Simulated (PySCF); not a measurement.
F$_{3}$HSi···NH$_{3}$···NH$_{3}$ (SMILES F[SiH](F)F.N.N)

Input

```
{"job": {"kind": "inter", "xc": "PBE0", "basis": "def2-SVPD", "disp": "d3bj", "pairs": true}, "charge": 0, "multiplicity": 1, "parts": [{"atoms": "0-4", "charge": 0, "multiplicity": 1}, {"atoms": "5-8", "charge": 0, "multiplicity": 1}, {"atoms": "9-12", "charge": 0, "multiplicity": 1}]}
F     -1.505750    -1.304591    -0.115703
Si    -0.214533    -0.408401     0.145670
F     -0.583950     0.832293    -0.802238
F      1.007382    -0.992446    -0.694960
H      0.005939     0.202860     1.418620
N     -0.868713    -1.161388    -3.497052
H     -1.585386    -1.203631    -2.781608
H      0.000715    -1.438433    -3.055943
H     -0.768455    -0.184840    -3.749724
N      0.331766    -2.352856     1.415030
H     -0.144667    -2.438314     2.303443
H      0.040680    -3.113745     0.814585
H      1.330512    -2.422523     1.560179
```

Launched as:

```sh
OMP_NUM_THREADS=1 python cluster_run.py task.json out
```

Geometry: GFN2-xTB.

Level of theory: PySCF 2.14.0, PBE0-D3(BJ)/def2-SVPD, SCF density, gas phase.

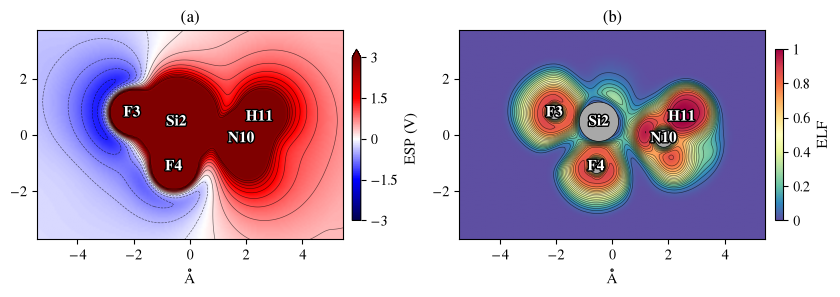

Figure 1. (a) molecular electrostatic potential; (b) ELF on the plane of atoms F3, Si2 and F4. Grey discs cover the atomic cores in the ELF map.

Question: Describe what can be read from this map.

Answer:
- Atoms in the plane: Si, F, N and H.
- Si2···N10 (2.39 Å): the ELF peaks at about 0.95 in the valence shell of N, 0.7 Å from its nucleus, and is about 0.50 at the midpoint.
- Si–F (1.60 Å): the ELF peaks at about 0.85 in the valence shell of F, 0.6 Å from its nucleus, and is about 0.50 at the midpoint.
- N–H (1.01 Å): the ELF climbs to about 1 towards the hydrogen, as it does in any bond to H: an ordinary covalent bond to hydrogen.
- The ELF also peaks beside F4 and F3, away from the bonds: lone-pair regions.
- Outside the dense part of the complex the potential is most negative (−1.3 V) near F3.

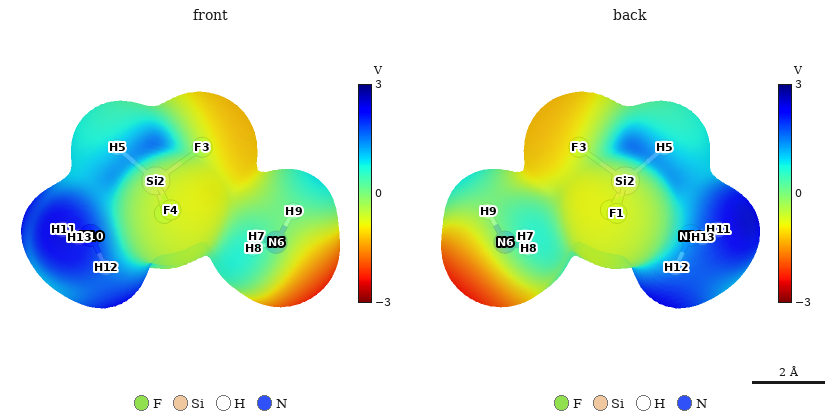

Figure 2. The molecular electrostatic potential painted on the density surface at 0.002 e/bohr³, seen from the front and from behind; the colour scale runs from red (negative) to blue (positive).

Question: Where is the surface potential most negative and most positive?

Answer: The most negative region (about −2.3 V) lies over N6, the most positive (about +2.5 V) over H11 and H13. N6 is a likely acceptor of a hydrogen bond.

Question: How polar is the complex by this calculation?

Answer: Its dipole moment is 6.21 D.

Time and hardware: the PySCF run behind this (13 atoms in its input) took 1.8 min of wall time on one thread of Arm Neoverse N1, with a peak memory of 0.59 GiB. The host was shared with other jobs, which can slow a run.
